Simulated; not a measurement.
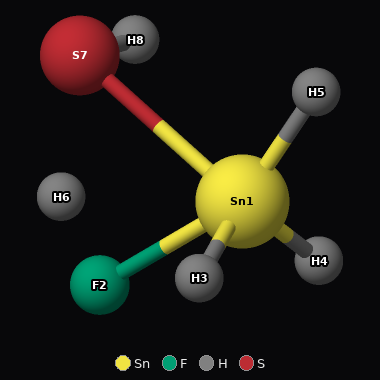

The system is the reacting system FH5SSn (fragments FH₃Sn + H₂S where the first distance is long, H₄SSn + FH where the second is long); the picture shows the reference structure. The first coordinate is: distance F2–H6 (bond that forms); the second: distance Sn1–F2 (bond that breaks). Relaxed at each point: all other coordinates. The grid has 13 × 13 points. Points are written as (first, second). Energies are in kJ/mol, from the lowest grid point. Energies and slopes of some neighbouring points disagree (a jump in structure or state, or too coarse a mesh). The reference is spin-restricted, so regions where a bond is pulled apart into radicals lie too high. Computed with RKS PBE-D4/def2-SVP.

Its coordinates:

```yaml
atoms:
  - { symbol: Sn, position_ang: [-0.8642, -0.4240, -0.2722] }
  - { symbol: F, position_ang: [1.2018, -1.2095, 0.4745] }
  - { symbol: H, position_ang: [-0.6693, -1.6093, -1.5034] }
  - { symbol: H, position_ang: [-1.3791, -0.9034, 1.3008] }
  - { symbol: H, position_ang: [-1.9918, 0.7788, -0.8466] }
  - { symbol: H, position_ang: [1.6265, -0.1135, 0.2429] }
  - { symbol: S, position_ang: [1.2082, 1.5321, -0.3250] }
  - { symbol: H, position_ang: [0.8680, 1.9487, 0.9290] }
```

Range: distance F2–H6 (bond that forms) from 0.819 to 2.019 Å; distance Sn1–F2 (bond that breaks) from 1.791 to 3.591 Å.

> What landscape does the calculation give?

The lowest grid point is at (0.947 Å, 3.047 Å). Some other grid points that lie below all their computed neighbours, which need not make them true minima: (1.895 Å, 1.983 Å) (15 kJ/mol higher). The energy also falls towards the edge at (2.019 Å, 3.405 Å) (15 kJ/mol above the lowest), where a further well may lie outside the range. The highest grid point, (0.819 Å, 1.791 Å), lies 362 kJ/mol above the lowest.

| second ↓, first → | 0.819 | 0.873 | 0.947 | 1.031 | 1.123 | 1.221 | 1.324 | 1.431 | 1.542 | 1.657 | 1.774 | 1.895 | 2.019 |
| --- | --- | --- | --- | --- | --- | --- | --- | --- | --- | --- | --- | --- | --- |
| 3.591 | 60 | 21 | 4 | 14 | 42 | 78 | 115 | 151 | 185 | 215 | 25 | 20 | 16 |
| 3.405 | 58 | 19 | 2 | 11 | 38 | 73 | 109 | 144 | 176 | 205 | 25 | 19 | 15 |
| 3.224 | 57 | 18 | 0 | 9 | 35 | 68 | 103 | 136 | 166 | 194 | 218 | 239 | 15 |
| 3.047 | 58 | 18 | 0 | 8 | 32 | 64 | 97 | 128 | 156 | 181 | 203 | 222 | 238 |
| 2.875 | 60 | 20 | 1 | 8 | 31 | 60 | 90 | 119 | 144 | 166 | 185 | 201 | 212 |
| 2.709 | 66 | 25 | 5 | 10 | 31 | 57 | 84 | 108 | 129 | 150 | 161 | 170 | 178 |
| 2.548 | 75 | 34 | 13 | 16 | 33 | 55 | 77 | 96 | 112 | 120 | 127 | 133 | 139 |
| 2.394 | 90 | 48 | 25 | 25 | 38 | 54 | 70 | 83 | 83 | 86 | 89 | 93 | 97 |
| 2.247 | 115 | 71 | 46 | 41 | 48 | 57 | 65 | 55 | 53 | 52 | 53 | 55 | 57 |
| 2.109 | 152 | 107 | 78 | 68 | 63 | 55 | 45 | 37 | 31 | 27 | 25 | 26 | 27 |
| 1.983 | 208 | 161 | 127 | 103 | 83 | 65 | 48 | 35 | 25 | 19 | 16 | 15 | 15 |
| 1.872 | 286 | 235 | 186 | 152 | 123 | 97 | 75 | 58 | 46 | 38 | 33 | 31 | 30 |
| 1.791 | 362 | 304 | 252 | 211 | 174 | 143 | 118 | 98 | 85 | 76 | 70 | 67 | 66 |

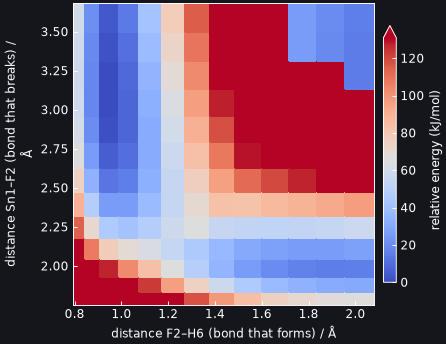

The picture shows one coloured cell a grid point, one colour for all values above the top of the scale.

Each point was launched as `dft run input.yaml --threads 1 --pin off --max-ram 2560MiB --backend cpu --events-out ev --progress --plain --runs-dir out`. The whole map (169 points run) took 36 min on 1 thread of Intel(R) Xeon(R) Platinum 8259CL CPU @ 2.50GHz (Skylake/Cascade Lake) (shared host).
